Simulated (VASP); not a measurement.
# ZnO (zincite) with PBE: from relaxation to properties, part 2 of 6

How well does PBE reproduce what experiment finds for ZnO (zincite)? The cell is relaxed first, and properties follow on it. The start is a cell from a database of measured crystal structures.

VASP 6.6.1, plane waves and PAW; the level of theory is named at each step.

So far, gap on the k-mesh (eV): step 2 (full relaxation (PBE)) 0.717; step 3 (k-mesh 8×8×4) 0.717. The relaxed cell has a = 3.289, c = 5.302 Å (conventional setting).

**4. Density, ELF and potential (PBE)**

Level of this step: PBE; plane waves and PAW (Zn, O) (VASP).

The relaxed cell gets a fresh self-consistent run, on a basis set for its own volume, to fix the density and to check the remaining stress.

Input file INCAR:

```
SYSTEM = ZnO
PREC = Accurate
ENCUT = 520
EDIFF = 1E-06
NELM = 100
ISMEAR = 0
SIGMA = 0.05
LREAL = .FALSE.
ALGO = Normal
GGA = PE
NBANDS = 24
LORBIT = 11
LWAVE = .FALSE.
LCHARG = .TRUE.
ISIF = 2
LELF = .TRUE.
LVHAR = .TRUE.
```

Input file POSCAR:

```
ZnO
1.0
    3.2885064752      0.0000000000      0.0000000000
   -1.6442532376      2.8479301480      0.0000000000
    0.0000000000      0.0000000000      5.3018776255
Zn O
2 2
Direct
    0.3333333333      0.6666666667      0.4996979181
    0.6666666667      0.3333333333      0.9996979181
    0.6666666667      0.3333333333      0.3793120819
    0.3333333333      0.6666666667      0.8793120819
```

Input file KPOINTS:

```
Automatic mesh
0
Gamma
8 8 4
0 0 0
```

The projector-augmented-wave data sets are Zn and O (PBE family, release 64).

Command:

```console
$ mpirun -np 4 vasp_std
```

The program printed:

```text
[banner, memory and clock lines left out]
running    4 mpi-ranks, on    1 nodes
 distrk:  each k-point on    4 cores,    1 groups
 distr:  one band on    1 cores,    4 groups

 POSCAR found type information on POSCAR ZnO
 POSCAR found :  2 types and       4 ions
 LDA part: xc-table for (Slater+PW92), standard interpolation
 POSCAR, INCAR and KPOINTS ok, starting setup
 FFT: planning ... GRIDC
 FFT: planning ... GRID_SOFT
 FFT: planning ... GRID
 WAVECAR not read
 entering main loop
       N       E                     dE             d eps       ncg     rms          rms(c)
[... 1 cycle as in an earlier step ...]
DAV:   2     0.736054739611E+01   -0.28223E+03   -0.26815E+03  1592   0.428E+02
DAV:   3    -0.206606836222E+02   -0.28021E+02   -0.27821E+02  1608   0.141E+02
DAV:   4    -0.211050091430E+02   -0.44433E+00   -0.44401E+00  1696   0.189E+01
DAV:   5    -0.211077184939E+02   -0.27094E-02   -0.27093E-02  1592   0.139E+00    0.139E+01
DAV:   6    -0.177228690228E+02    0.33848E+01   -0.92878E+00  2488   0.680E+01    0.843E+00
DAV:   7    -0.178934213613E+02   -0.17055E+00   -0.27136E+00  1560   0.183E+01    0.503E+00
DAV:   8    -0.179067449264E+02   -0.13324E-01   -0.62993E-01  2000   0.773E+00    0.165E+00
DAV:   9    -0.178551151105E+02    0.51630E-01   -0.12906E-01  2144   0.688E+00    0.313E-01
DAV:  10    -0.178578280207E+02   -0.27129E-02   -0.41227E-02  1464   0.148E+00    0.133E-01
DAV:  11    -0.178578783091E+02   -0.50288E-04   -0.70913E-04  1752   0.388E-01    0.461E-02
DAV:  12    -0.178578935851E+02   -0.15276E-04   -0.15826E-04  1952   0.359E-01    0.202E-02
DAV:  13    -0.178579068001E+02   -0.13215E-04   -0.35657E-05  1736   0.109E-01    0.216E-02
DAV:  14    -0.178579005655E+02    0.62346E-05   -0.19123E-05  1872   0.418E-02    0.328E-03
DAV:  15    -0.178579003876E+02    0.17788E-06   -0.25669E-06  1336   0.139E-02
   1 F= -.17857900E+02 E0= -.17857900E+02  d E =-.396645E-18
```

Elapsed: 22 s, on 4 MPI ranks of AMD EPYC 7R43, shared host; peak memory 0.38 GiB.

OUTCAR, selected parts (step 4):

```text
 Found     30 irreducible k-points:

   NELECT =      36.0000    total number of electrons

 E-fermi :   1.1267

  Total        0.0087271      0.0087271      0.0171039      0.0000000     -0.0000000      0.0000000
  in kB        0.2815929      0.2815929      0.5518839      0.0000000     -0.0000000      0.0000000
  external PRESSURE =       0.3716899 kB  Pullay stress =       0.0000000 kB

 POSITION                                       TOTAL-FORCE (eV/Angst)
 -----------------------------------------------------------------------------------
     -0.00000      1.89862      2.64934        -0.000000      0.000000      0.008706
      1.64425      0.94931      5.30028         0.000000     -0.000000      0.008706
      1.64425      0.94931      2.01107        -0.000000     -0.000000     -0.008706
     -0.00000      1.89862      4.66201         0.000000      0.000000     -0.008706
 -----------------------------------------------------------------------------------
    total drift:                               -0.000001     -0.000001     -0.000710

  FREE ENERGIE OF THE ION-ELECTRON SYSTEM (eV)
  ---------------------------------------------------
  free  energy   TOTEN  =       -17.8579003876 eV

  energy  without entropy=      -17.8579003876  energy(sigma->0) =      -17.85790039

[... 17 parts as in an earlier step ...]
```

Numbers from this step:

| Quantity | Value |
| --- | --- |
| SCF cycles | 15 |

Valence electrons inside each PAW sphere by angular momentum. Sphere charges, by row:

```tsv
atom	s (e)	p (e)	d (e)	tot (e)
Zn1	0.446	0.452	9.89	10.79
Zn2	0.446	0.452	9.89	10.79
O3	1.55	3.436	0	4.986
O4	1.55	3.436	0	4.986
```

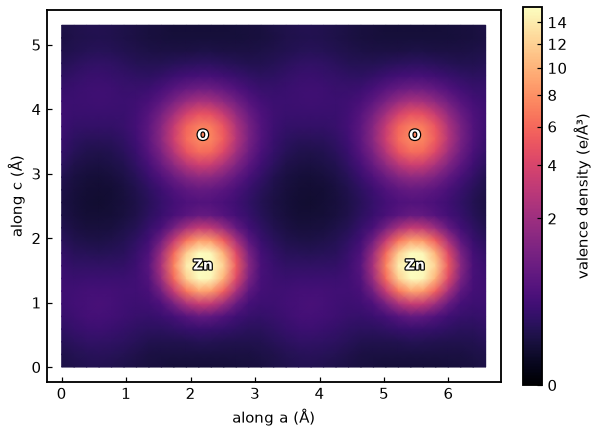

Valence density in the ac plane at fractional y = 0.333, with atoms of Zn and O within 0.2 Å of it. It is the smooth field of the valence electrons, not physical close to the nuclei. The map starts off the cell's origin, so that atoms lie inside it. The colour scale is stretched toward low values.

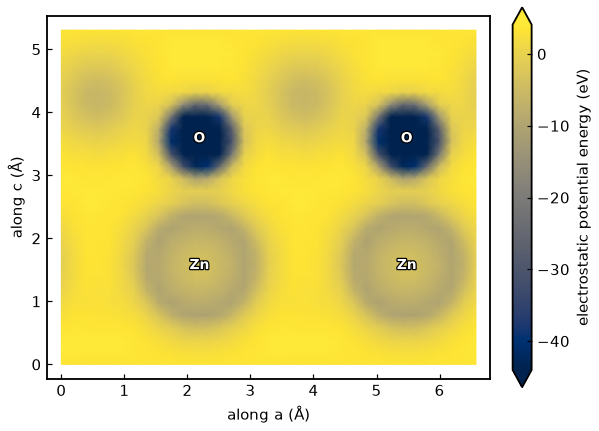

Electrostatic potential energy in the ac plane at fractional y = 0.333, with atoms of Zn and O within 0.2 Å of it. With pseudopotentials it is smooth inside the atoms' cores, unlike the true potential. The map starts off the cell's origin, so that atoms lie inside it.

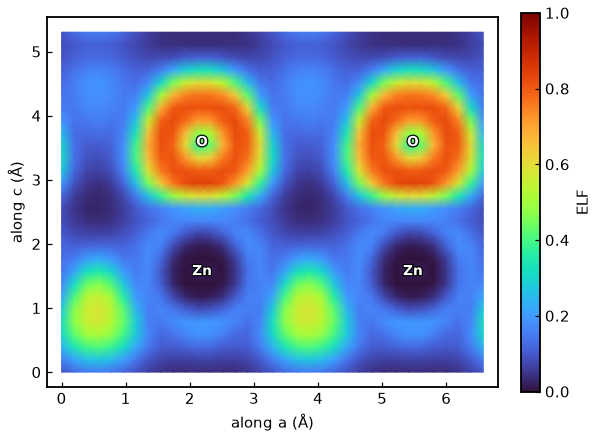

ELF in the ac plane at fractional y = 0.333, with atoms of Zn and O within 0.2 Å of it. It is the smooth field of the valence electrons, not physical close to the nuclei. The map starts off the cell's origin, so that atoms lie inside it.

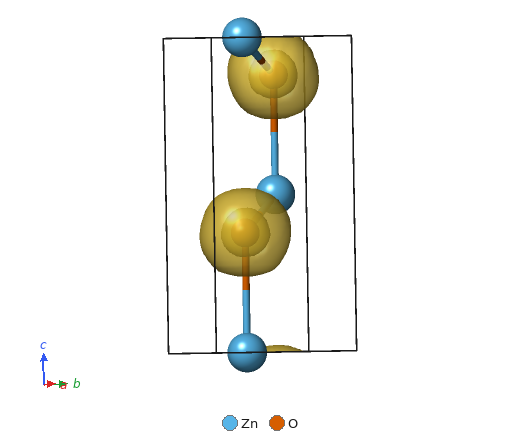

Surface of ELF = 0.76.

In this run the pressure is 0.04 GPa, small enough to go on.

**5. Bands along the symmetry lines (PBE)**

Levels along the symmetry lines show where the bands peak and cross; KPOINTS_OPT computes them in the converged potential.

Input file INCAR:

```
SYSTEM = ZnO
PREC = Accurate
ENCUT = 520
EDIFF = 1E-06
NELM = 100
ISMEAR = 0
SIGMA = 0.05
LREAL = .FALSE.
ALGO = Normal
GGA = PE
NBANDS = 32
LORBIT = 11
LWAVE = .FALSE.
LCHARG = .FALSE.
KPAR = 4
```

POSCAR is that of step 4.

KPOINTS is that of step 4.

Input file KPOINTS_OPT:

```
Line mode
16
Line-mode
Reciprocal
  0.00000000   0.00000000   0.00000000 GAMMA
  0.50000000   0.00000000   0.00000000 M

  0.50000000   0.00000000   0.00000000 M
  0.33333333   0.33333333   0.00000000 K

  0.33333333   0.33333333   0.00000000 K
  0.00000000   0.00000000   0.00000000 GAMMA

  0.00000000   0.00000000   0.00000000 GAMMA
  0.00000000   0.00000000   0.50000000 A

  0.00000000   0.00000000   0.50000000 A
  0.50000000   0.00000000   0.50000000 L

  0.50000000   0.00000000   0.50000000 L
  0.33333333   0.33333333   0.50000000 H

  0.33333333   0.33333333   0.50000000 H
  0.00000000   0.00000000   0.50000000 A

  0.50000000   0.00000000   0.50000000 L
  0.50000000   0.00000000   0.00000000 M

  0.33333333   0.33333333   0.00000000 K
  0.33333333   0.33333333   0.50000000 H
```

Command:

```console
$ mpirun -np 4 vasp_std
```

The program printed:

```text
[... set-up lines as in an earlier step ...]
 entering main loop
       N       E                     dE             d eps       ncg     rms          rms(c)
DAV:   1     0.309882699828E+03    0.30988E+03   -0.16948E+04  2000   0.161E+03
DAV:   2     0.145544704683E+02   -0.29533E+03   -0.26630E+03  1936   0.382E+02
DAV:   3    -0.204486526013E+02   -0.35003E+02   -0.34491E+02  2320   0.122E+02
DAV:   4    -0.211051513232E+02   -0.65650E+00   -0.65602E+00  2056   0.177E+01
DAV:   5    -0.211077290450E+02   -0.25777E-02   -0.25777E-02  2328   0.116E+00    0.139E+01
DAV:   6    -0.176961276220E+02    0.34116E+01   -0.38427E+00  2896   0.510E+01    0.832E+00
DAV:   7    -0.179006567010E+02   -0.20453E+00   -0.28866E+00  2152   0.140E+01    0.502E+00
DAV:   8    -0.178942328013E+02    0.64239E-02   -0.36824E-01  2488   0.482E+00    0.158E+00
DAV:   9    -0.178566345706E+02    0.37598E-01   -0.52002E-02  2744   0.425E+00    0.301E-01
DAV:  10    -0.178576668726E+02   -0.10323E-02   -0.20803E-02  2104   0.985E-01    0.879E-02
DAV:  11    -0.178578882249E+02   -0.22135E-03   -0.61487E-04  2192   0.459E-01    0.467E-02
DAV:  12    -0.178578952204E+02   -0.69954E-05   -0.16060E-04  2280   0.352E-01    0.176E-02
DAV:  13    -0.178579015179E+02   -0.62975E-05   -0.33978E-05  2120   0.948E-02    0.125E-02
DAV:  14    -0.178579005076E+02    0.10103E-05   -0.11476E-05  2240   0.246E-02    0.160E-03
DAV:  15    -0.178579003539E+02    0.15373E-06   -0.37858E-07  1344   0.449E-03
   1 F= -.17857900E+02 E0= -.17857900E+02  d E =-.570081E-14
 Start KPOINTS_OPT (optional k-point list driver)
k-point batch [1-30\144]
       N       E                     dE             ncg
DAV:   1     0.457709095839E+04   -0.25216E+05     2024
DAV:   2    -0.382056867556E+04   -0.83977E+04     1936
DAV:   3    -0.477289372778E+04   -0.95233E+03     2272
DAV:   4    -0.479121687330E+04   -0.18323E+02     2104
DAV:   5    -0.479127811452E+04   -0.61241E-01     2320
DAV:   6    -0.479127846136E+04   -0.34684E-03     2112
DAV:   7    -0.479127846423E+04   -0.28713E-05     2048
DAV:   8    -0.479127846429E+04   -0.63549E-07     1432
[...]
k-point batch [121-144\144]
       N       E                     dE             ncg
DAV:   1     0.120095811887E+05   -0.30830E+05     1592
DAV:   2     0.513934545034E+04   -0.68702E+04     1544
DAV:   3     0.436195202787E+04   -0.77739E+03     1808
DAV:   4     0.434765503283E+04   -0.14297E+02     1680
DAV:   5     0.434760922759E+04   -0.45805E-01     1848
DAV:   6     0.434760895695E+04   -0.27065E-03     1680
DAV:   7     0.434760895466E+04   -0.22899E-05     1624
DAV:   8     0.434760895461E+04   -0.46242E-07     1192
```

It took 67 s on 4 MPI ranks; peak memory 0.71 GiB; 4.3 min of CPU time.

From OUTCAR (step 5):

```text
   k-points           NKPTS =     30   k-points in BZ     NKDIM =     30   number of bands    NBANDS=     32

   NELECT =      36.0000    total number of electrons

 E-fermi :   1.0823

 k-point     1 :       0.0000    0.0000    0.0000
  band No.  band energies     occupation
    ...
     14       0.0920      2.00000
     15       0.0920      2.00000
     16       0.7589      2.00000
     17       0.8354      2.00000
     18       0.8354      2.00000
     19       1.5522      0.00000
     20       5.8934      0.00000
     21       8.8896      0.00000
     22      13.5133      0.00000
     23      13.5133      0.00000
    ...

  Total       -0.0028739     -0.0028739      0.0053837      0.0000000     -0.0000000      0.0000000
  in kB       -0.0927308     -0.0927308      0.1737136      0.0000000     -0.0000000      0.0000000
  external PRESSURE =      -0.0039160 kB  Pullay stress =       0.0000000 kB

 POSITION                                       TOTAL-FORCE (eV/Angst)
 -----------------------------------------------------------------------------------
     -0.00000      1.89862      2.64934        -0.000000     -0.000000      0.008714
      1.64425      0.94931      5.30028         0.000000      0.000000      0.008714
      1.64425      0.94931      2.01107         0.000000      0.000000     -0.008714
     -0.00000      1.89862      4.66201        -0.000000     -0.000000     -0.008714
 -----------------------------------------------------------------------------------
    total drift:                               -0.000001     -0.000001     -0.000729

  FREE ENERGIE OF THE ION-ELECTRON SYSTEM (eV)
  ---------------------------------------------------
  free  energy   TOTEN  =       -17.8579003539 eV

  energy  without entropy=      -17.8579003539  energy(sigma->0) =      -17.85790035

[... 9 parts as in an earlier step ...]

[... 7 further parts left out ...]
```

Numbers from this step:

| Property | Result |
| --- | --- |
| bands | 32 |
| Fermi energy | 1.082 eV |
| pressure | -3.92e-4 GPa |
| least gap on mesh and path | 0.7168 eV |
| least direct gap on mesh and path | 0.7168 eV |

The electronic bands at the labelled points (eV, zero at the valence-band top; v1 is the highest filled band, c1 the lowest empty one):

```tsv
point	v4	v3	v2	v1	c1	c2	c3
Γ	-0.74	-0.08	0.00	0.00	0.72	5.06	8.05
M	-2.70	-2.12	-1.22	-0.79	5.59	6.81	7.52
K	-3.46	-1.82	-1.82	-1.64	7.44	7.44	7.67
Γ	-0.74	-0.08	0.00	0.00	0.72	5.06	8.05
A	-0.37	-0.37	-0.37	-0.37	3.34	3.34	9.89
L	-1.42	-1.42	-1.30	-1.30	5.62	5.62	8.18
H	-2.57	-2.57	-1.17	-1.17	7.74	7.74	7.94
A	-0.37	-0.37	-0.37	-0.37	3.34	3.34	9.89
jump to L	-1.42	-1.42	-1.30	-1.30	5.62	5.62	8.18
M	-2.70	-2.12	-1.22	-0.79	5.59	6.81	7.52
jump to K	-3.46	-1.82	-1.82	-1.64	7.44	7.44	7.67
H	-2.57	-2.57	-1.17	-1.17	7.74	7.74	7.94
```

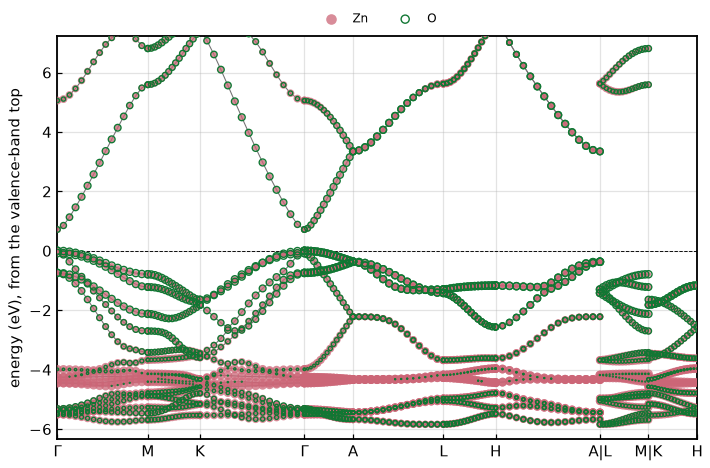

Electronic bands along the path; dots are coloured as in the legend, and their area grows with the weight.

The path finds the gap of the mesh within 0.02 eV, so the mesh comes close to both band edges.

**6. Density of states (PBE)**

Here the states are counted by energy and projected on the atoms. The mesh is finer than in the run before.

INCAR, as its differences from that of step 5:

```diff
@@ -5,3 +5,3 @@
 NELM = 100
-ISMEAR = 0
+ISMEAR = -5
 SIGMA = 0.05
@@ -15 +15,2 @@
 KPAR = 4
+NEDOS = 2001
```

POSCAR is that of step 5.

Input file KPOINTS:

```
Automatic mesh
0
Gamma
12 12 6
0 0 0
```

Command:

```console
$ mpirun -np 4 vasp_std
```

The program printed:

```text
[... set-up lines as in an earlier step ...]
 entering main loop
       N       E                     dE             d eps       ncg     rms          rms(c)
DAV:   1     0.307776913165E+03    0.30778E+03   -0.16902E+04  5120   0.161E+03
DAV:   2     0.143642730731E+02   -0.29341E+03   -0.26602E+03  4888   0.379E+02
DAV:   3    -0.204380817725E+02   -0.34802E+02   -0.34254E+02  5856   0.122E+02
DAV:   4    -0.211051369432E+02   -0.66706E+00   -0.66645E+00  5256   0.178E+01
DAV:   5    -0.211077422106E+02   -0.26053E-02   -0.26052E-02  5840   0.117E+00    0.139E+01
DAV:   6    -0.176965731422E+02    0.34112E+01   -0.38623E+00  7376   0.511E+01    0.831E+00
DAV:   7    -0.179014162761E+02   -0.20484E+00   -0.28889E+00  5496   0.141E+01    0.502E+00
DAV:   8    -0.178951247349E+02    0.62915E-02   -0.36992E-01  6336   0.483E+00    0.158E+00
DAV:   9    -0.178573045559E+02    0.37820E-01   -0.52442E-02  6928   0.425E+00    0.302E-01
DAV:  10    -0.178583399095E+02   -0.10354E-02   -0.20860E-02  5400   0.984E-01    0.881E-02
DAV:  11    -0.178585600410E+02   -0.22013E-03   -0.60008E-04  5472   0.451E-01    0.463E-02
DAV:  12    -0.178585688001E+02   -0.87591E-05   -0.15760E-04  5768   0.347E-01    0.176E-02
DAV:  13    -0.178585750216E+02   -0.62215E-05   -0.33855E-05  5480   0.954E-02    0.125E-02
DAV:  14    -0.178585739992E+02    0.10225E-05   -0.11469E-05  5656   0.245E-02    0.161E-03
DAV:  15    -0.178585738416E+02    0.15759E-06   -0.37140E-07  3448   0.439E-03
   1 F= -.17858574E+02 E0= -.17858574E+02  d E =0.000000E+00
```

The job ended after 51 s (4 MPI ranks; peak memory 0.77 GiB; 3.3 min of CPU time).

OUTCAR, selected parts (step 6):

```text
   k-points           NKPTS =     76   k-points in BZ     NKDIM =     76   number of bands    NBANDS=     32

   NELECT =      36.0000    total number of electrons

 E-fermi :   0.8565

 k-point     1 :       0.0000    0.0000    0.0000
  band No.  band energies     occupation
    ...
     14       0.0912      2.00000
     15       0.0912      2.00000
     16       0.7579      2.00000
     17       0.8346      2.00000
     18       0.8346      2.00000
     19       1.5518      0.00000
     20       5.8931      0.00000
     21       8.8889      0.00000
     22      13.5131      0.00000
     23      13.5131      0.00000
    ...

  Total       -0.0017337     -0.0017337      0.0082710      0.0000000      0.0000000      0.0000000
  in kB       -0.0559400     -0.0559400      0.2668763      0.0000000      0.0000000      0.0000000
  external PRESSURE =       0.0516654 kB  Pullay stress =       0.0000000 kB

 POSITION                                       TOTAL-FORCE (eV/Angst)
 -----------------------------------------------------------------------------------
     -0.00000      1.89862      2.64934        -0.000000      0.000000      0.009019
      1.64425      0.94931      5.30028         0.000000     -0.000000      0.009019
      1.64425      0.94931      2.01107         0.000000      0.000000     -0.009019
     -0.00000      1.89862      4.66201        -0.000000      0.000000     -0.009019
 -----------------------------------------------------------------------------------
    total drift:                               -0.000001     -0.000001     -0.000722

  FREE ENERGIE OF THE ION-ELECTRON SYSTEM (eV)
  ---------------------------------------------------
  free  energy   TOTEN  =       -17.8585738416 eV

  energy  without entropy=      -17.8585738416  energy(sigma->0) =      -17.85857384

[... 7 parts as in an earlier step ...]

[... 9 further parts left out ...]
```

This step gave:

```
irreducible k-points           : 76
Fermi energy                   : 0.8565 eV
pressure                       : 0.005167 GPa
gap on the k-mesh              : 0.7172 eV
least direct gap on the k-mesh : 0.7172 eV
```

The density of states has structure finer than the step of the table below, so its rows give means over 1 eV, whole bins alone (the curve runs from -12.0 to 8.70 eV). Peaks (eV: height): total -5.7: 13.9, -5.2: 19.0, -4.3: 24.4, -4.2: 29.5; Zn d -5.2: 13.4, -4.3: 23.7, -4.2: 28.8; O p -5.7: 2.94, -5.2: 3.15, -1.2: 3.37, 8.3: 1.86; Zn s -5.7: 0.901, -3.7: 0.565, 5.5: 0.291, 8.3: 1.77.

States under -12.0 eV and over 8.7 eV are left out. Table of density of states by energy, zero at the valence-band top; means over each step; values in states/eV/cell:

```tsv
energy (eV)	total	Zn d	O p	Zn s
-7	0	0	0	0
-6	3.27	1.72	0.686	0.199
-5	8.96	6.32	1.43	0.145
-4	9.21	8.33	0.314	0.147
-3	2.49	1.18	0.615	0.182
-2	3.12	0.920	1.26	0.0921
-1	4.38	1.12	2.20	0.0319
0	0.636	0.167	0.354	5.1e-4
1	0.0130	2.6e-4	0.00219	0.00299
2	0.102	0.00184	0.0234	0.0202
3	0.245	0.00202	0.0608	0.0453
4	0.457	0.00306	0.110	0.0834
5	0.898	0.0122	0.174	0.175
6	1.13	0.0290	0.196	0.210
7	1.08	0.0502	0.203	0.165
8	2.42	0.124	0.613	0.466
```

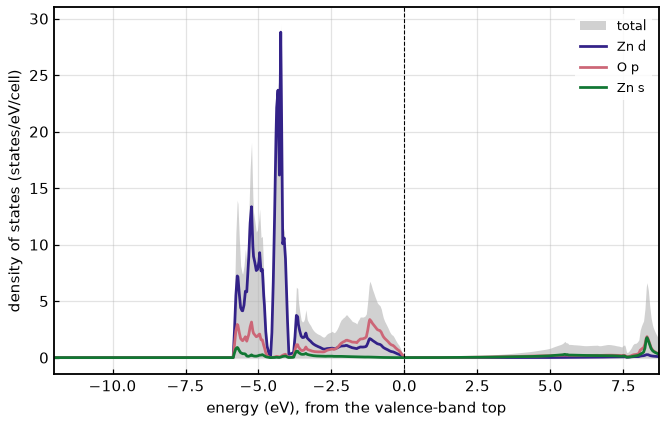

Density of states against energy.

The gap on this mesh is 0.72 eV. In the top eV of the valence band the largest shares in the PAW spheres are O p 53 % and Zn d 26 %. The rest lies in smaller channels or between the spheres.

(Part 2 of 6 ends here.)

[Lines on the potential files, build, host, timing and source positions are cut from VASP's logs without a mark.]

[Logs are printed without paths, hosts, clocks, repeated set-up lines and the standing remarks that a program may print on its own settings, such as how far it seeks lower states.]

[Hosts, paths, dates, database ids (printed as entryN), source tags and the programs' standing remarks are cut or masked in the printed files.]

[A measured line is paired with the nearest computed mode of its activity, which favours agreement.]

[In band tables of VASP the shares of atoms and orbitals are scaled to a sum of 1 inside the atoms' spheres.]
